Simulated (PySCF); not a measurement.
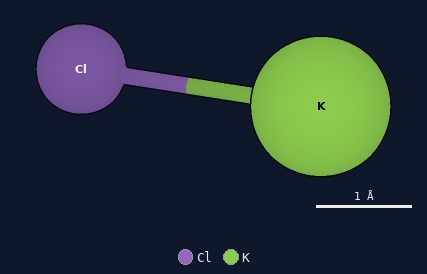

**Figure 1.** The structure as given in the input (ball-and-stick view, seen at a tilt). Sticks mark near contacts.

# Geometry relaxation of KCl (charge +1) (part 1 of 2)

- system: KCl, charge +1, multiplicity 2
- method: HF/3-21G, UHF (PySCF 2.14.0)

The atoms were displaced at random from an optimised geometry. The geometry is that of the parent species in another charge or spin state.

**Input (job.py)**
```python
import numpy
from pyscf import gto, scf, symm
from pyscf.hessian import thermo
from pyscf.geomopt.geometric_solver import kernel as optimise

mol = gto.Mole()
mol.atom = 'start.xyz'
mol.spin = 1
mol.verbose = 3
mol.charge = 1
mol.basis = '3-21g'
mol.max_memory = 1860
mol.build()

mf = scf.UHF(mol)
mf.conv_tol = 1e-10
mf = mf.newton()
converged, mol_eq = optimise(mf, maxsteps=80)
print('converged:', converged)
print(mol_eq.tostring())

mf.reset(mol_eq)
mol = mol_eq
mf.kernel()
energy = mf.e_tot
print('Final energy', energy)
hess = mf.Hessian().kernel()
modes = thermo.harmonic_analysis(mol, hess)
print('frequencies (1/cm)', numpy.round(modes['freq_wavenumber'], 1))
symm.geom.TOLERANCE = 1e-3  # for the symmetry number
th = thermo.thermo(mf, modes['freq_au'], 298.15, 101325)
thermo.dump_thermo(mol, th)
```

**File start.xyz**
```
2
ClK
Cl     1.164299    -0.378373     0.570448
K     -1.153868     0.388140    -0.574801
```

Machine: 1 thread of Arm Neoverse V1, 24 GiB of memory available, shared host.

Command:
```bash
OMP_NUM_THREADS=1 python job.py
```

**The program's output**
```
#|     Arguments passed to driver run_optimizer():      |#
customengine              <pyscf.geomopt.geometric_solver.PySCFEngine object>
maxiter                   80
----------------------------------------------------------
Custom engine selected.
Bonds will be generated from interatomic distances less than 1.20 times sum of covalent radii
6 internal coordinates being used (instead of 6 Cartesians)
Internal coordinate system (atoms numbered from 1):
Distance 1-2
Translation-X 1-2
Translation-Y 1-2
Translation-Z 1-2
Rotation-A 1-2
Rotation-B 1-2
Rotation-C 1-2
<class 'geometric.internal.Distance'> : 1
<class 'geometric.internal.TranslationX'> : 1
<class 'geometric.internal.TranslationY'> : 1
<class 'geometric.internal.TranslationZ'> : 1
<class 'geometric.internal.RotationA'> : 1
<class 'geometric.internal.RotationB'> : 1
<class 'geometric.internal.RotationC'> : 1
> ===== Optimization Info: ====
> Job type: Energy minimization
> Maximum number of optimization cycles: 80
> Initial / maximum trust radius (Angstrom): 0.100 / 0.300
> Convergence Criteria:
> Will converge when all 5 criteria are reached:
>  |Delta-E| < 1.00e-06
>  RMS-Grad  < 3.00e-04
>  Max-Grad  < 4.50e-04
>  RMS-Disp  < 1.20e-03
>  Max-Disp  < 1.80e-03
> === End Optimization Info ===

Geometry optimization cycle 1
Cartesian coordinates (Angstrom)
 Atom        New coordinates             dX        dY        dZ
  Cl   1.164299  -0.378373   0.570448    0.000000  0.000000  0.000000
   K  -1.153868   0.388140  -0.574801    0.000000 -0.000000  0.000000

WARN: Mole.unit (angstrom) is changed to Bohr

WARN: HOMO -0.461797213043792 >= LUMO -0.461797213043792

converged SCF energy = -1053.26479874377  <S^2> = 0.75053512  2S+1 = 2.000535
--------------- SecondOrderUHF_Scanner gradients ---------------
         x                y                z
0 Cl    -0.0251486081     0.0083155075    -0.0124242206
1 K     0.0251486081    -0.0083155075     0.0124242206
----------------------------------------------
cycle 1: E = -1053.26479874  dE = -1053.26  norm(grad) = 0.0413754
Step    0 : Gradient = 2.926e-02/2.926e-02 (rms/max) Energy = -1053.2647987438
Hessian Eigenvalues: 5.00000e-02 5.00000e-02 5.00000e-02 ... 5.00000e-02 5.00000e-02 6.24372e-02

Geometry optimization cycle 2
Cartesian coordinates (Angstrom)
 Atom        New coordinates             dX        dY        dZ
  Cl   1.250257  -0.406795   0.612914    0.085958 -0.028422  0.042466
   K  -1.239826   0.416562  -0.617267   -0.085958  0.028422 -0.042466
converged SCF energy = -1053.27287631166  <S^2> = 0.75047791  2S+1 = 2.0004779
--------------- SecondOrderUHF_Scanner gradients ---------------
         x                y                z
0 Cl    -0.0129840661     0.0042932435    -0.0064145460
1 K     0.0129840661    -0.0042932435     0.0064145460
----------------------------------------------
cycle 2: E = -1053.27287631  dE = -0.00807757  norm(grad) = 0.0213618
Step    1 : Displace = 1.000e-01/1.000e-01 (rms/max) Trust = 1.000e-01 (=) Grad = 1.511e-02/1.511e-02 (rms/max) E (change) = -1053.2728763117 (-8.078e-03) Quality = 1.224
Hessian Eigenvalues: 3.74438e-02 5.00000e-02 5.00000e-02 ... 5.00000e-02 5.00000e-02 5.00000e-02

Geometry optimization cycle 3
Cartesian coordinates (Angstrom)
 Atom        New coordinates             dX        dY        dZ
  Cl   1.342006  -0.437133   0.658241    0.091749 -0.030337  0.045327
   K  -1.331575   0.446900  -0.662594   -0.091749  0.030337 -0.045327
converged SCF energy = -1053.27728484317  <S^2> = 0.75044751  2S+1 = 2.0004475
--------------- SecondOrderUHF_Scanner gradients ---------------
         x                y                z
0 Cl    -0.0065698037     0.0021723370    -0.0032456942
1 K     0.0065698037    -0.0021723370     0.0032456942
----------------------------------------------
cycle 3: E = -1053.27728484  dE = -0.00440853  norm(grad) = 0.0108089
Step    2 : Displace = 1.067e-01/1.067e-01 (rms/max) Trust = 1.414e-01 (+) Grad = 7.643e-03/7.643e-03 (rms/max) E (change) = -1053.2772848432 (-4.409e-03) Quality = 1.447
Hessian Eigenvalues: 1.84976e-02 5.00000e-02 5.00000e-02 ... 5.00000e-02 5.00000e-02 5.00000e-02

Geometry optimization cycle 4
Cartesian coordinates (Angstrom)
 Atom        New coordinates             dX        dY        dZ
  Cl   1.435980  -0.468206   0.704667    0.093974 -0.031073  0.046426
   K  -1.425549   0.477973  -0.709020   -0.093974  0.031073 -0.046426
converged SCF energy = -1053.27958507986  <S^2> = 0.7504328  2S+1 = 2.0004328
--------------- SecondOrderUHF_Scanner gradients ---------------
         x                y                z
0 Cl    -0.0033814751     0.0011181009    -0.0016705574
1 K     0.0033814751    -0.0011181009     0.0016705574
----------------------------------------------
cycle 4: E = -1053.27958508  dE = -0.00230024  norm(grad) = 0.00556332
Step    3 : Displace = 1.093e-01/1.093e-01 (rms/max) Trust = 2.000e-01 (+) Grad = 3.934e-03/3.934e-03 (rms/max) E (change) = -1053.2795850799 (-2.300e-03) Quality = 1.457
Hessian Eigenvalues: 8.97691e-03 5.00000e-02 5.00000e-02 ... 5.00000e-02 5.00000e-02 5.00000e-02

Geometry optimization cycle 5
Cartesian coordinates (Angstrom)
 Atom        New coordinates             dX        dY        dZ
  Cl   1.535647  -0.501161   0.753906    0.099667 -0.032955  0.049239
   K  -1.525216   0.510928  -0.758259   -0.099667  0.032955 -0.049239
converged SCF energy = -1053.28084201465  <S^2> = 0.7504249  2S+1 = 2.0004249
--------------- SecondOrderUHF_Scanner gradients ---------------
         x                y                z
0 Cl    -0.0017466665     0.0005775436    -0.0008629094
1 K     0.0017466665    -0.0005775436     0.0008629094
----------------------------------------------
cycle 5: E = -1053.28084201  dE = -0.00125693  norm(grad) = 0.00287368
Step    4 : Displace = 1.159e-01/1.159e-01 (rms/max) Trust = 2.828e-01 (+) Grad = 2.032e-03/2.032e-03 (rms/max) E (change) = -1053.2808420147 (-1.257e-03) Quality = 1.458
Hessian Eigenvalues: 4.33998e-03 5.00000e-02 5.00000e-02 ... 5.00000e-02 5.00000e-02 5.00000e-02

Geometry optimization cycle 6
Cartesian coordinates (Angstrom)
 Atom        New coordinates             dX        dY        dZ
  Cl   1.642133  -0.536371   0.806513    0.106486 -0.035210  0.052608
   K  -1.631702   0.546138  -0.810866   -0.106486  0.035210 -0.052608
converged SCF energy = -1053.28153555738  <S^2> = 0.75041934  2S+1 = 2.0004193
--------------- SecondOrderUHF_Scanner gradients ---------------
         x                y                z
0 Cl    -0.0009005464     0.0002977700    -0.0004448989
1 K     0.0009005464    -0.0002977700     0.0004448989
----------------------------------------------
cycle 6: E = -1053.28153556  dE = -0.000693543  norm(grad) = 0.00148161
Step    5 : Displace = 1.239e-01/1.239e-01 (rms/max) Trust = 3.000e-01 (+) Grad = 1.048e-03/1.048e-03 (rms/max) E (change) = -1053.2815355574 (-6.935e-04) Quality = 1.458
Hessian Eigenvalues: 2.10237e-03 5.00000e-02 5.00000e-02 ... 5.00000e-02 5.00000e-02 5.00000e-02

Geometry optimization cycle 7
Cartesian coordinates (Angstrom)
 Atom        New coordinates             dX        dY        dZ
  Cl   1.755469  -0.573846   0.862505    0.113336 -0.037475  0.055992
   K  -1.745038   0.583613  -0.866858   -0.113336  0.037475 -0.055992
converged SCF energy = -1053.28191533037  <S^2> = 0.75041377  2S+1 = 2.0004137
--------------- SecondOrderUHF_Scanner gradients ---------------
         x                y                z
0 Cl    -0.0004628107     0.0001530306    -0.0002286434
1 K     0.0004628107    -0.0001530306     0.0002286434
----------------------------------------------
cycle 7: E = -1053.28191533  dE = -0.000379773  norm(grad) = 0.000761433
Step    6 : Displace = 1.319e-01/1.319e-01 (rms/max) Trust = 3.000e-01 (=) Grad = 5.384e-04/5.384e-04 (rms/max) E (change) = -1053.2819153304 (-3.798e-04) Quality = 1.455
Hessian Eigenvalues: 1.02192e-03 5.00000e-02 5.00000e-02 ... 5.00000e-02 5.00000e-02 5.00000e-02

Geometry optimization cycle 8
Cartesian coordinates (Angstrom)
 Atom        New coordinates             dX        dY        dZ
  Cl   1.875297  -0.613468   0.921704    0.119828 -0.039622  0.059199
   K  -1.864866   0.623235  -0.926057   -0.119828  0.039622 -0.059199
converged SCF energy = -1053.28212486776  <S^2> = 0.75040739  2S+1 = 2.0004074
--------------- SecondOrderUHF_Scanner gradients ---------------
         x                y                z
0 Cl    -0.0002508040     0.0000829295    -0.0001239052
1 K     0.0002508040    -0.0000829295     0.0001239052
----------------------------------------------
cycle 8: E = -1053.28212487  dE = -0.000209537  norm(grad) = 0.000412632
Step    7 : Displace = 1.394e-01/1.394e-01 (rms/max) Trust = 3.000e-01 (=) Grad = 2.918e-04/2.918e-04 (rms/max) E (change) = -1053.2821248678 (-2.095e-04) Quality = 1.477
Hessian Eigenvalues: 4.68125e-04 5.00000e-02 5.00000e-02 ... 5.00000e-02 5.00000e-02 5.00000e-02

Geometry optimization cycle 9
Cartesian coordinates (Angstrom)
 Atom        New coordinates             dX        dY        dZ
  Cl   2.017054  -0.660341   0.991737    0.141757 -0.046873  0.070032
   K  -2.006623   0.670108  -0.996090   -0.141757  0.046873 -0.070032
converged SCF energy = -1053.28226744859  <S^2> = 0.75039931  2S+1 = 2.0003993
--------------- SecondOrderUHF_Scanner gradients ---------------
         x                y                z
0 Cl    -0.0001613888     0.0000533640    -0.0000797313
1 K     0.0001613888    -0.0000533640     0.0000797313
----------------------------------------------
cycle 9: E = -1053.28226745  dE = -0.000142581  norm(grad) = 0.000265523
Step    8 : Displace = 1.649e-01/1.649e-01 (rms/max) Trust = 3.000e-01 (=) Grad = 1.878e-04/1.878e-04 (rms/max) E (change) = -1053.2822674486 (-1.426e-04) Quality = 1.568
Hessian Eigenvalues: 1.66893e-04 5.00000e-02 5.00000e-02 ... 5.00000e-02 5.00000e-02 5.00000e-02

Geometry optimization cycle 10
Cartesian coordinates (Angstrom)
 Atom        New coordinates             dX        dY        dZ
  Cl   2.272916  -0.744943   1.118141    0.255862 -0.084602  0.126404
   K  -2.262485   0.754710  -1.122494   -0.255862  0.084602 -0.126404
converged SCF energy = -1053.28245551266  <S^2> = 0.75038569  2S+1 = 2.0003857
--------------- SecondOrderUHF_Scanner gradients ---------------
         x                y                z
0 Cl    -0.0001341279     0.0000443500    -0.0000662635
1 K     0.0001341279    -0.0000443500     0.0000662635
```

Cost: the PySCF run behind this (2 atoms in its input) needed 4.2 s of wall time on one thread of Arm Neoverse V1. The machine was shared with other jobs, which can slow a run.
